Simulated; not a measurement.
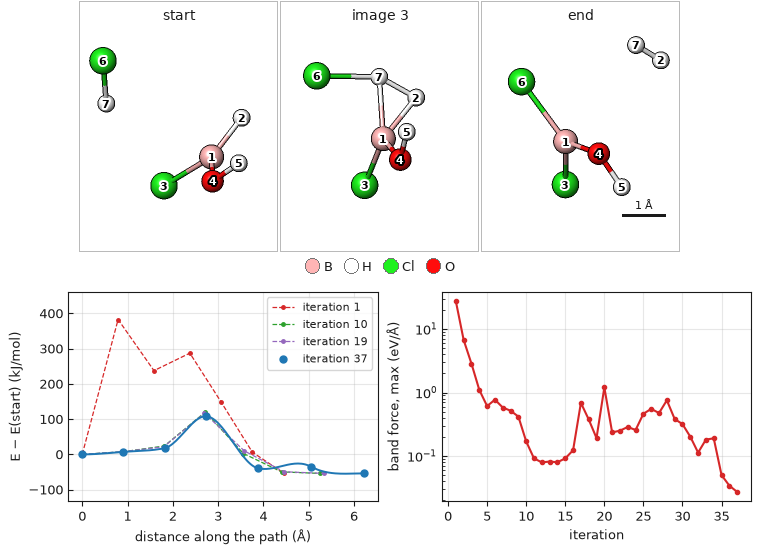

NEB run on BH3OCl2, made up at the start of BH₂OCl and HCl. Images are numbered from 0 (start) to 6 (end). The plot follows the band through its iterations. A ball-and-stick model, seen from a free direction.

Theory: RKS PBE0-D4/def2-SVP.

Input file:
```yaml
crystal:
  periodic: [false, false, false]
  atoms:
    - { symbol: B, position_ang: [-0.079167, -0.5134, 0.000688] }
    - { symbol: H, position_ang: [-0.253527, -1.042469, 1.068108] }
    - { symbol: Cl, position_ang: [1.572127, -0.06268, -0.463085] }
    - { symbol: O, position_ang: [-1.049424, -0.263952, -0.883216] }
    - { symbol: H, position_ang: [-1.922461, -0.51958, -0.56459] }
    - { symbol: Cl, position_ang: [0.072964, 2.497226, 1.651088] }
    - { symbol: H, position_ang: [0.976087, 1.909856, 0.939206] }
basis:
  gaussian: { orbitals: def2-SVP }
hamiltonian:
  xc: pbe0
  dispersion: d4
neb:
  order_check: false
  images: 5
  f_tol: 0.03
  max_iterations: 60
  final_atoms:
    - { symbol: B, position_ang: [-0.18325226, 0.72940527, -0.53410006] }
    - { symbol: H, position_ang: [0.62169295, -0.5857091, 2.44162875] }
    - { symbol: Cl, position_ang: [1.23506447, -0.11327052, -1.16320392] }
    - { symbol: O, position_ang: [-1.40526302, 0.18784118, -0.60360487] }
    - { symbol: H, position_ang: [-1.41340566, -0.68368851, -1.01527436] }
    - { symbol: Cl, position_ang: [-0.00286941, 2.31106224, 0.19609304] }
    - { symbol: H, position_ang: [0.46463193, 0.15936043, 2.42666043] }
  initial_path:
    images:
      - { positions_ang: [[-0.079167, -0.5134, 0.000688], [-0.253527, -1.042469, 1.068108], [1.572127, -0.06268, -0.463085], [-1.049424, -0.263952, -0.883216], [-1.922461, -0.51958, -0.56459], [0.072964, 2.497226, 1.651088], [0.976087, 1.909856, 0.939206]] }
      - { positions_ang: [[-0.04889203, -0.33736569, -0.0033223], [-0.18903639, -0.71975967, 1.22020774], [1.60275718, -0.0201571, -0.59667281], [-1.09137853, -0.15657261, -0.84587668], [-1.84622302, -0.61239187, -0.58838472], [0.19504448, 2.3209335, 1.36901881], [0.69432732, 1.53031443, 1.19322895]] }
      - { positions_ang: [[-0.01861706, -0.16133137, -0.0073326], [-0.12454579, -0.39705035, 1.37230748], [1.63338736, 0.0223658, -0.73026062], [-1.13333306, -0.04919322, -0.80853735], [-1.76998505, -0.70520374, -0.61217944], [0.31712496, 2.14464101, 1.08694963], [0.41256764, 1.15077287, 1.4472519]] }
      - { positions_ang: [[0.0116579, 0.01470294, -0.0113429], [-0.06005518, -0.07434102, 1.52440721], [1.66401754, 0.0648887, -0.86384842], [-1.17528759, 0.05818618, -0.77119803], [-1.69374707, -0.79801561, -0.63597415], [0.43920544, 1.96834851, 0.80488044], [0.13080796, 0.7712313, 1.70127485]] }
      - { positions_ang: [[-0.05331215, 0.25293705, -0.18559528], [0.1671942, -0.24479704, 1.83014773], [1.52103318, 0.00550229, -0.96363359], [-1.25194606, 0.10140451, -0.71533364], [-1.60029994, -0.75990658, -0.76240756], [0.29184715, 2.08258642, 0.60195131], [0.24208262, 0.56727435, 1.94307004]] }
      - { positions_ang: [[-0.1182822, 0.49117116, -0.35984767], [0.39444357, -0.41525307, 2.13588824], [1.37804883, -0.05388411, -1.06341876], [-1.32860454, 0.14462285, -0.65946926], [-1.5068528, -0.72179754, -0.88884096], [0.14448887, 2.19682433, 0.39902217], [0.35335728, 0.36331739, 2.18486524]] }
      - { positions_ang: [[-0.18325226, 0.72940527, -0.53410006], [0.62169295, -0.5857091, 2.44162875], [1.23506447, -0.11327052, -1.16320392], [-1.40526302, 0.18784118, -0.60360487], [-1.41340566, -0.68368851, -1.01527436], [-0.00286941, 2.31106224, 0.19609304], [0.46463193, 0.15936043, 2.42666043]] }
```

Command:
```bash
dft run input.yaml --threads 1 --pin off --max-ram 2048MiB --backend cpu --events-out ev --progress --plain --runs-dir out
```

How did the profile develop, and is the result final?

The run is converged, with reservations. The band converged in 37 iterations. The largest component of the band force went from 27 to 0.027 eV/Å. The climbing image converged on the top of the path. Its vibrational analysis gives one imaginary mode (876i cm⁻¹), as a transition state must have. The first iteration put the highest image at 382.7 kJ/mol. Forward barrier 108.3 kJ/mol, backward barrier 162.2 kJ/mol, with image 3 at the top; the reaction energy is −53.8 kJ/mol.

Limits of the set-up: the start holds two separate molecules, 2.5 Å apart at their closest, whose relative position is a soft coordinate.

Wall times: PBE0-D4/def2-SVP vibrational analysis, 84 s; PBE0-D4/def2-SVP path search (7 atoms), 8.6 min. They ran on one thread of Intel Xeon Platinum 8259CL (Skylake/Cascade Lake). Each time covers all that its run computed. The hosts were shared, and the program was a development build.
